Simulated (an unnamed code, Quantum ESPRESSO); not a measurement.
**BaTiO3 [001], cubic perovskite: pulling along c**

The c axis is held at a set length while the cell relaxes sideways. How do the lateral strain and the stress follow? The strained cell has c along the load; unstrained it is a = 3.9700 Å, b = 3.9700 Å, c = 3.9700 Å, α = 90.00°, β = 90.00°, γ = 90.00°, with 5 atoms. The symmetry of the cell is held, so distortions that would lower it, which this phase may prefer, aren't tested.

Calculated with the unnamed code, PBEsol, PAW files of the set soft_1, cutoff 600 eV, Fermi–Dirac smearing 0.02 eV, k-mesh 7×7×7, no spin polarisation, no spin-orbit coupling.

Relaxed positions at 0 %:

```
atom       x       y       z
  Ba  0.0000  0.0000  0.0000
  Ti  0.5000  0.5000  0.5000
   O  0.5000  0.5000  0.0000
   O  0.5000  0.0000  0.5000
   O  0.0000  0.5000  0.5000
```

```
ε_c (%)   a (Å)   c (Å)  ε_a (%)  σ (GPa, tension positive)
     −3  4.0025  3.8509    0.819                      −9.06
     −1  3.9803  3.9303    0.259                      −2.75
      0  3.9700  3.9700    0.000                       0.01
      1  3.9601  4.0097   −0.250                       2.52
      2  3.9501  4.0494   −0.500                       4.78
      3  3.9410  4.0891   −0.731                       6.85
```

**Question.** Fit both responses and give the free strain and the stress at −2 %, a row left out above.

Least squares with y = y0 + y1 ε + y2 ε² (ε in %) gives ε_a = −0.001 + (−0.2582) ε + (0.0049) ε² and σ = 0.00 + (2.648) ε + (−0.124) ε² GPa. The linear terms put the ratio of free to applied strain at −0.258 and the Young modulus at 265 GPa.

At −2 % the free strain comes out as 0.535 %. The run itself gives 0.535 %, so the estimate misses by 0.000 %; the fitted rows themselves lie up to 0.004 % off the law.

The stress comes out as −5.79 GPa. The run itself gives −5.76 GPa, so the estimate misses by 0.03 GPa; the fitted rows themselves lie up to 0.02 GPa off the law.

Along a cube axis ν = C12/(C11 + C12) and Y = (C11 − C12)(C11 + 2C12)/(C11 + C12), so C11 = Y(1 − ν)/[(1 + ν)(1 − 2ν)] = 323 GPa and C12 = 112 GPa.

The negative ε² term means that the crystal stiffens in compression and softens in tension.

The same fit over all rows at other levels or in other programs gives the strain ratio = −0.261 with PBEsol (Quantum ESPRESSO, GBRV) and −0.258 with PBEsol (Quantum ESPRESSO, PseudoDojo).

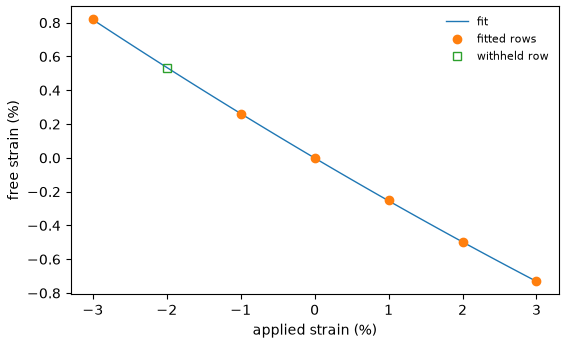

The fitted law, the rows behind it and the withheld row.

Wall times in the study that this comes from, which may hold more runs than are used here (PBEsol, BaTiO3, 5 atoms, k-mesh 7×7×7), on shared hosts:

| program | run | cutoff | hardware | runs | wall time |
| --- | --- | --- | --- | --- | --- |
| unnamed code | cell relaxation | 600 eV | 4 threads of Arm Neoverse V1 | 1 | 4 s |
| unnamed code | cell relaxation and bands | 600 eV | 4 threads of Arm Neoverse V1 | 7 | 5.6 to 10 s each |

[Logs are printed without paths, hosts, clocks, repeated set-up lines and the standing remarks that a program may print on its own settings, such as how far it seeks lower states.]

[This study's Quantum ESPRESSO runs used version 7.5.]
